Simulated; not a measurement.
# Simulated STM of Ir(110)-(1x2)-Gd surface alloy, part 3 of 3

What would an STM show on Ir(110)-(1x2)-Gd surface alloy at several biases?

Plane-wave DFT, PBE-D3(BJ), built-in PAW (the session's first sound run).

So far, work function, upper face (eV): step 2 (relaxation) 3.00.

## Step 3: Images and spectra (continued)

Level of this step: plane-wave DFT, PBE-D3(BJ), built-in PAW; Tersoff-Hamann images.

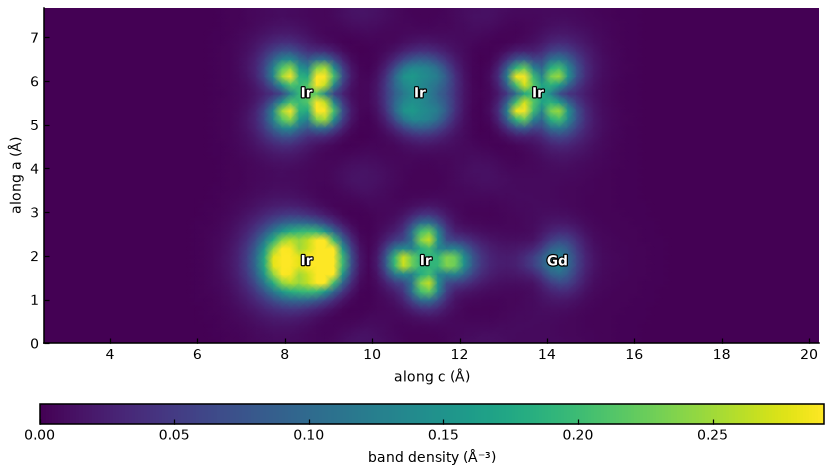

Band density in the ca plane at fractional y = 0.000, with atoms of Ir and Gd within 0.2 Å of it. The map starts off the cell's origin, so that atoms lie inside it. The far vacuum is left out of the map.

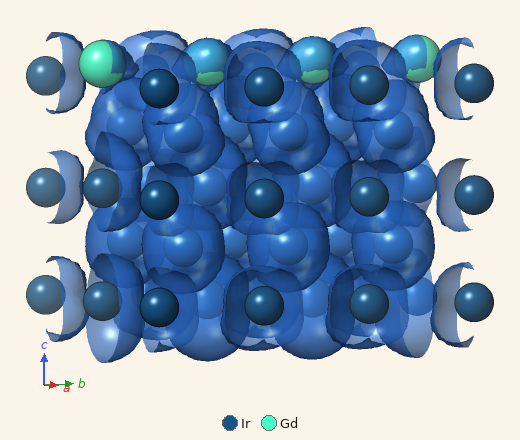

Surface of band density = 0.038 Å⁻³, which holds about 70 % of the integral of its size. 1×3×1 cells are drawn.

By hand: a state at energy E under a flat barrier decays with κ = 0.512 √(barrier in eV) Å⁻¹. For the window at +0.1 V the mean barrier is 2.97 − (+0.05) = 2.92 eV, so κ = 0.88 Å⁻¹ for states at the zone centre; the fit gives 0.84 Å⁻¹. It is smaller, as where the barrier has not reached its full height so near the surface.

Over the biases and setpoints the corrugation runs from 0.18 to 1.8 Å.

## Step 4: A changed input

A run with a changed input: it repeats the earlier run that gave the images with kpoints.mp_grid.grid from [8, 22, 1] to [2, 6, 1]; its output block differs too.

File input.yaml:

```yaml
crystal:
  lattice:
    - [7.68, 0.0, 0.0]
    - [0.0, 2.7152900398, 0.0]
    - [0.0, 0.0, 23.6105800795]
  atoms:
    - { symbol: Ir, position: [0.0, 0.0, 0.3600080969] }
    - { symbol: Ir, position: [0.5, 0.0, 0.3600080969] }
    - { symbol: Ir, position: [0.25, 0.5, 0.4175096498] }
    - { symbol: Ir, position: [0.75, 0.5, 0.4175096498] }
    - { symbol: Ir, position: [0.0, 0.0, 0.4698764] }
    - { symbol: Ir, position: [0.5, 0.0, 0.475540417] }
    - { symbol: Ir, position: [0.2482117395, 0.5, 0.5344762873] }
    - { symbol: Ir, position: [0.7517882605, 0.5, 0.5344762873] }
    - { symbol: Ir, position: [0.0, 0.0, 0.5842938929] }
    - { symbol: Gd, position: [0.5, 0.0, 0.6029966736], spin: 7.0 }
magnetization:
  spin_polarized: true
kpoints:
  mp_grid: { grid: [2, 6, 1] }
hamiltonian:
  xc: pbe
  dispersion: d3bj
scf:
  occupations: { method: fermi_dirac, width: 0.05 }
  convergence: { dr2_threshold: 1.0e-09 }
  n_extra_bands: 22
efield:
  axis: 3
  dipole_correction: true
  ramp_position: 0.97
  ramp_width: 0.06
output:
  band_densities: [{ e_range: [-0.5, 0] }, { e_range: [0, 0.5] }]
  write_potential: true
  write_density: true
  volumetric_format: npy
```

On the command line:

```sh
$ dft run input.yaml --threads 4 --pin off --max-ram 6144MiB --backend cpu --events-out ev --progress --plain --runs-dir out
```

Numbers of over 12 decimals in the logs are rounded to 6 here.

Log:

```text
[...]
Crystal: 10 atoms, lattice volume = 492.362 Å³
Basis set: ecut = 420 eV, 9687 PW (Γ)
Bands: 108, of which v1, the nominal top of the filled ones, is band 86 counted from 1 (85 counted from 0)
Symmetry: 4 space group operations
k-points: 8 of 12
[...]
Starting moments: Σ|m| = 7 μB on 1 of 10 sites
[...]
SCF iter   1: F=—  HF=-116752.473659 eV  |F-HF|=—  |Δ(HF+E_count)|=         —  Δρ=1.83e-2 (↑1.66e-2 ↓1.83e-2)  dr2=3.18e1  dr2_m=8.92e-2  M=6.921 μB ∫|m|=7.082 μB  β_m=1.00  ethr=3.10e-3  p=-0.000 e·Å  D=-7.65e-7 V/Å  ΔV_dip=0.00 eV  dr2_dipole=3.10e0  V_vac-E_F(+/−)=6.78/6.78 eV  ⟨swp⟩=9.4  Hψ=7924  notcnv=0  defer=11
[...]
SCF iter  19: F=-116749.059262 eV  HF=-116749.059262 eV  |F-HF|=7.28e-11  |Δ(HF+E_count)|=  2.91e-11  Δρ=1.96e-7 (↑1.96e-7 ↓1.30e-7)  dr2=6.17e-10  dr2_m=4.66e-11  M=6.069 μB ∫|m|=8.282 μB  ethr=1.00e-12  p=0.222 e·Å  D=8.14e-2 V/Å  ΔV_dip=-1.92 eV  dr2_dipole=6.04e-12  V_vac-E_F(+/−)=2.99/4.91 eV  ⟨swp⟩=12.8  Hψ=8085  notcnv=0
SCF 1 converged in 19 iterations: F = -116749.059262 eV  dr2 = 6.17e-10
[...]
SCF converged after 19 iterations
Magnetization: 6.0693 μB (88.5346 up, 82.4654 down)
Absolute magnetization: 8.2824 μB (∫|ρ↑−ρ↓|, with the PAW one-centre terms)
[...]
Per-site moments (μB) at R_I (Å): [(-0.046802, 1.070047), (-0.388104, 1.120057), (-0.088357, 1.095908), (-0.088357, 1.095908), (-0.017704, 1.070047), (-0.124121, 1.120057), (-0.060519, 1.080447), (-0.060519, 1.080447), (-0.060292, 1.080447), (6.919943, 1.120057)]
Free energy (F): -116749.059262 eV
[...]
Internal energy: -116748.948825 eV  (E = F + TS)
E sigma→0 (E₀):  -116749.004044 eV
Entropy (-TS):   -0.110437 eV (-11.044 meV/atom)
Fermi energy:    4.738153 eV
Dipole field:    D = 0.081439 V/Å  (p = 0.221593 e·Å, saw-weighted, corrected)
Work function:   Φ+ = 2.9894 eV   Φ− = 4.9122 eV
[...]
--- Band table (eV; the first three rows and the last of 16) ---
  k-point 0 ↑: bands = [... 82 lower, 3.5956, 3.7594, 3.9003, 3.9478, 4.0860, 4.2854, 4.5564, 4.6474, ... 18 higher]
  k-point 1 ↑: bands = [... 82 lower, 3.5275, 3.7154, 3.7266, 4.0161, 4.0365, 4.1785, 4.3718, 4.4375, ... 18 higher]
  k-point 2 ↑: bands = [... 82 lower, 3.6578, 3.9413, 4.1954, 4.3833, 4.5179, 4.7597, 4.7694, 5.0215, ... 18 higher]
  k-point 7 ↓: bands = [... 82 lower, 5.5628, 5.6021, 5.7500, 5.8025, 5.8601, 5.8938, 5.9144, 5.9654, ... 18 higher]
--- Band densities, each state counted as filled ---
  window                                       electrons  max residual (eV)  cut levels
  e_range: [-0.5, 0]                 2.750000 + 3.916667             2.6e-6           0
  e_range: [0, 0.5]                  3.583333 + 2.833333             5.9e-5           0
```

The job ended after 38 s (4 threads of Intel Xeon Platinum 8488C (Sapphire Rapids), shared host; peak memory 1.8 GiB; 2.4 min of CPU time).

```tsv
quantity	this run	earlier run	difference
work function, upper face (eV)	2.989	2.971	0.018
work function, lower face (eV)	4.912	4.942	-0.030
dipole along the normal (e·Å)	0.2216	0.2271	-0.0055
total moment (μB)	6.069	6.635	-0.57
decay constant at -0.5 V (Å⁻¹)	0.8813	0.9050	-0.024
corrugation at -0.5 V, setpoint from 3 Å (Å)	0.9229	0.8049	0.12
corrugation at -0.5 V, setpoint from 3 Å, polarised tip (Å)	0.9943	0.8790	0.12
decay constant at +0.5 V (Å⁻¹)	0.8162	0.8043	0.012
corrugation at +0.5 V, setpoint from 3 Å (Å)	1.355	1.065	0.29
```

What moves beyond 0.01 in its unit (for the dipole 0.5 % and 5e-5 e·Å, for corrugations under 0.1 Å a tenth of their size): corrugation at +0.5 V, setpoint from 3 Å (+0.29 Å), total moment (-0.566 μB), corrugation at -0.5 V, setpoint from 3 Å (+0.118 Å), corrugation at -0.5 V, setpoint from 3 Å, polarised tip (+0.115 Å) and dipole along the normal (-0.00553 e·Å), among others.

The change shows in the results, which are not taken further.

## Step 5: Varying the input: accuracy = "medium"

Another changed input: it repeats the earlier run that gave the images with accuracy to medium; its output block differs too.

Changes to input.yaml since step 4:

```diff
@@ -19,3 +19,3 @@
 kpoints:
-  mp_grid: { grid: [2, 6, 1] }
+  mp_grid: { grid: [8, 22, 1] }
 hamiltonian:
@@ -37 +37,2 @@
   volumetric_format: npy
+accuracy: medium
```

Log:

```text
[...]
Crystal: 10 atoms, lattice volume = 492.362 Å³
Basis set: ecut = 420 eV, 9687 PW (Γ)
Bands: 108, of which v1, the nominal top of the filled ones, is band 86 counted from 1 (85 counted from 0)
Symmetry: 4 space group operations
k-points: 60 of 176
[...]
Starting moments: Σ|m| = 7 μB on 1 of 10 sites
[...]
SCF iter   1: F=—  HF=-116752.496148 eV  |F-HF|=—  |Δ(HF+E_count)|=         —  Δρ=1.83e-2 (↑1.66e-2 ↓1.83e-2)  dr2=2.95e1  dr2_m=9.31e-2  M=6.992 μB ∫|m|=7.116 μB  β_m=1.00  ethr=3.10e-3  p=-0.000 e·Å  D=-7.65e-7 V/Å  ΔV_dip=0.00 eV  dr2_dipole=2.69e0  V_vac-E_F(+/−)=6.76/6.76 eV  ⟨swp⟩=8.6  Hψ=57918  notcnv=0  defer=100
[...]
SCF iter  20: F=-116749.105547 eV  HF=-116749.105547 eV  |F-HF|=1.46e-11  |Δ(HF+E_count)|=  1.31e-10  Δρ=1.80e-7 (↑1.36e-7 ↓1.80e-7)  dr2=1.65e-10  dr2_m=9.73e-11  M=6.635 μB ∫|m|=7.796 μB  ethr=1.00e-12  p=0.227 e·Å  D=8.35e-2 V/Å  ΔV_dip=-1.97 eV  dr2_dipole=1.13e-11  V_vac-E_F(+/−)=2.97/4.94 eV  ⟨swp⟩=13.1  Hψ=53912  notcnv=0
SCF 1 converged in 20 iterations: F = -116749.105547 eV  dr2 = 1.65e-10
[...]
SCF converged after 20 iterations
Magnetization: 6.6350 μB (88.8175 up, 82.1825 down)
Absolute magnetization: 7.7963 μB (∫|ρ↑−ρ↓|, with the PAW one-centre terms)
[...]
Per-site moments (μB) at R_I (Å): [(-0.00818685, 1.070047), (-0.165844, 1.120057), (-0.025358, 1.095908), (-0.025358, 1.095908), (-0.022945, 1.070047), (-0.087474, 1.120057), (-0.048243, 1.080447), (-0.048243, 1.080447), (-0.045633, 1.080447), (6.950067, 1.120057)]
Free energy (F): -116749.105547 eV
[...]
Internal energy: -116749.005129 eV  (E = F + TS)
E sigma→0 (E₀):  -116749.055338 eV
Entropy (-TS):   -0.100419 eV (-10.042 meV/atom)
Fermi energy:    4.736779 eV
Dipole field:    D = 0.083471 V/Å  (p = 0.227121 e·Å, saw-weighted, corrected)
Work function:   Φ+ = 2.9714 eV   Φ− = 4.9422 eV
[...]
--- Band table (eV; the first three rows and the last of 120) ---
  k-point 0 ↑: bands = [... 82 lower, 3.5722, 3.7374, 3.8853, 3.9097, 4.0521, 4.2609, 4.5287, 4.5937, ... 18 higher]
  k-point 1 ↑: bands = [... 82 lower, 3.6334, 3.7468, 3.8584, 3.9588, 4.0681, 4.3134, 4.3912, 4.6086, ... 18 higher]
  k-point 2 ↑: bands = [... 82 lower, 3.6860, 3.7964, 3.7994, 3.8523, 4.0895, 4.1774, 4.4622, 4.5143, ... 18 higher]
  k-point 59 ↓: bands = [... 82 lower, 5.5778, 5.6204, 5.7569, 5.7700, 5.8617, 5.8952, 5.9342, 5.9787, ... 18 higher]
--- Band densities, each state counted as filled ---
  window                                       electrons  max residual (eV)  cut levels
  e_range: [-0.5, 0]                 3.119318 + 3.306818             2.4e-6           0
  e_range: [0, 0.5]                  3.363636 + 3.227273             3.1e-4           0
```

It took 4.9 min on 4 threads; peak memory 4.1 GiB; 19 min of CPU time.

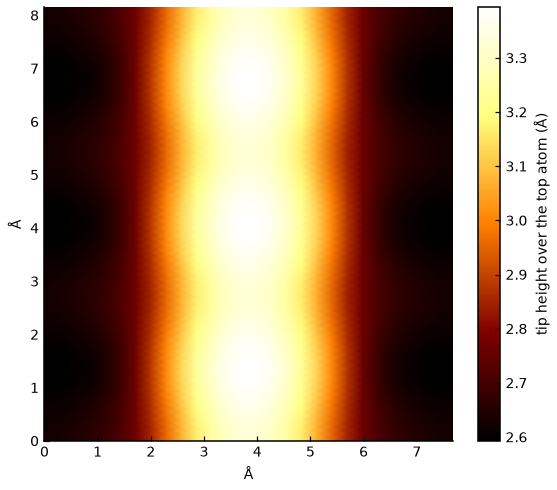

Tip height over the top atom over a1 and a2. Constant current at the density 2.875e-04 e/Å^3, sample bias -0.5 V. The cell is repeated, with its origin at the lower left corner.

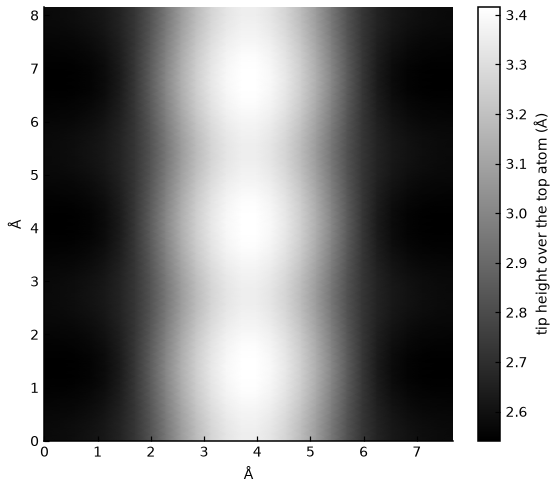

Tip height over the top atom over a1 and a2. Constant current at the density 3.078e-04 e/Å^3, sample bias -0.5 V, tip polarisation 0.4 along the up spin. The cell is repeated, with its origin at the lower left corner.

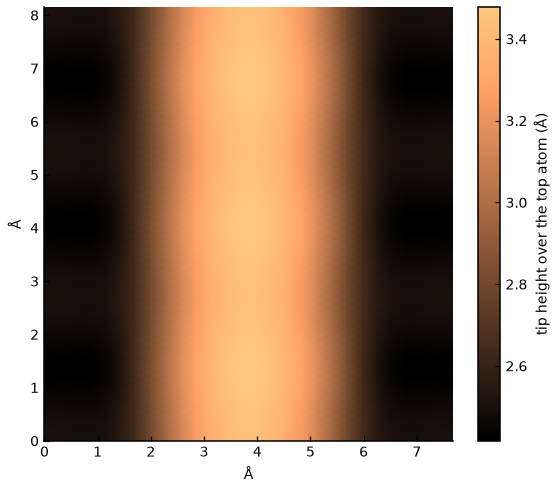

Tip height over the top atom over a1 and a2. Constant current at the density 1.043e-03 e/Å^3, sample bias +0.5 V. The cell is repeated, with its origin at the lower left corner.

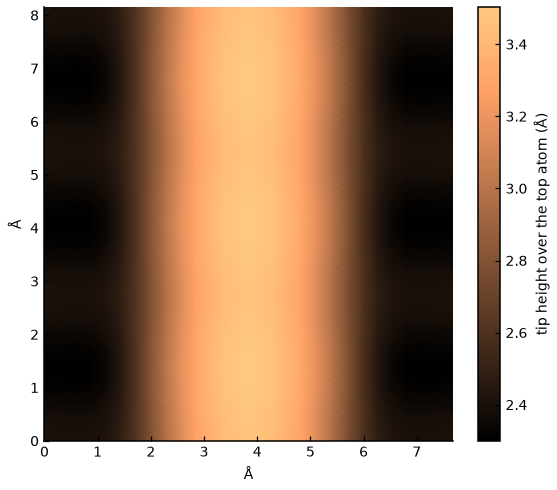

Tip height over the top atom over a1 and a2. Constant current at the density 1.253e-03 e/Å^3, sample bias +0.5 V, tip polarisation 0.4 along the up spin. The cell is repeated, with its origin at the lower left corner.

```tsv
quantity	this run	earlier run	difference
work function, upper face (eV)	2.971	2.971	-8.5e-12
work function, lower face (eV)	4.942	4.942	9.1e-12
dipole along the normal (e·Å)	0.2271	0.2271	2.0e-12
total moment (μB)	6.635	6.635	1.8e-13
decay constant at -0.5 V (Å⁻¹)	0.9050	0.9050	2.0e-10
corrugation at -0.5 V, setpoint from 3 Å (Å)	0.8049	0.8049	-3.1e-11
corrugation at -0.5 V, setpoint from 3 Å, polarised tip (Å)	0.8790	0.8790	-1.4e-10
decay constant at +0.5 V (Å⁻¹)	0.8043	0.8043	1.9e-8
corrugation at +0.5 V, setpoint from 3 Å (Å)	1.065	1.065	2.8e-9
```

Nothing in the table moves by 0.01 in its unit (for the dipole 0.5 % and 5e-5 e·Å).

## Step 6: Summary of results

```yaml
work_function: 2.97 eV
filled_states_sample_bias_minus_0p1_v_setpoint_the_mean_density_at_3_a: corrugation 1.0 Å, highest 1.4 Å off the nearest upper atom (Gd)
filled_states_sample_bias_minus_0p1_v_setpoint_the_mean_density_at_4p5_a: corrugation 0.83 Å, highest 1.4 Å off the nearest upper atom (Gd)
filled_states_sample_bias_minus_0p5_v_setpoint_the_mean_density_at_3_a: corrugation 0.80 Å, highest 1.4 Å off the nearest upper atom (Gd)
filled_states_sample_bias_minus_0p5_v_setpoint_the_mean_density_at_4p5_a: corrugation 0.65 Å, highest 1.4 Å off the nearest upper atom (Gd)
filled_states_sample_bias_minus_1_v_setpoint_the_mean_density_at_3_a: corrugation 0.49 Å, highest 1.4 Å off the nearest upper atom (Gd)
filled_states_sample_bias_minus_1_v_setpoint_the_mean_density_at_4p5_a: corrugation 0.40 Å, highest 1.4 Å off the nearest upper atom (Gd)
empty_states_sample_bias_plus_0p1_v_setpoint_the_mean_density_at_3_a: corrugation 0.29 Å, highest 1.4 Å off the nearest upper atom (Gd)
empty_states_sample_bias_plus_0p1_v_setpoint_the_mean_density_at_4p5_a: corrugation 0.18 Å, highest 1.4 Å off the nearest upper atom (Gd)
empty_states_sample_bias_plus_0p5_v_setpoint_the_mean_density_at_3_a: corrugation 1.1 Å, highest 1.4 Å off the nearest upper atom (Gd)
empty_states_sample_bias_plus_0p5_v_setpoint_the_mean_density_at_4p5_a: corrugation 0.88 Å, highest 1.4 Å off the nearest upper atom (Gd)
empty_states_sample_bias_plus_1_v_setpoint_the_mean_density_at_3_a: corrugation 1.8 Å, highest 1.4 Å off the nearest upper atom (Gd)
empty_states_sample_bias_plus_1_v_setpoint_the_mean_density_at_4p5_a: corrugation 1.6 Å, highest 1.4 Å off the nearest upper atom (Gd)
```

What this shows: The bright spots lie over a site between the upper atoms in the filled states and over a site between the upper atoms in the empty states, with corrugations from 0.18 to 1.8 Å. Between 3 and 5 Å the density falls as exp(−2κz) with κ from 0.76 to 0.92 Å⁻¹, so the current drops by a factor of 4.6 to 6.3 per ångström. A spin-polarised tip changes the corrugation; over all biases run the largest change is from 1.0 to 1.2 Å. Windows of 0.1 eV or less hold few states of the mesh, so their images are sensitive to sampling. The Tersoff-Hamann model takes an s-wave tip and leaves out forces between tip and sample. The in-plane cell was held at the value typed in, not relaxed. The magnetic order is the one reached from the typed start; other orders were not compared. Spin-orbit coupling is left out, which matters for the bands of elements this heavy.

[Logs are printed without paths, hosts, clocks, repeated set-up lines and the standing remarks that a program may print on its own settings, such as how far it seeks lower states.]

[Hosts, paths, dates, database ids (printed as entryN), source tags and the programs' standing remarks are cut or masked in the printed files.]
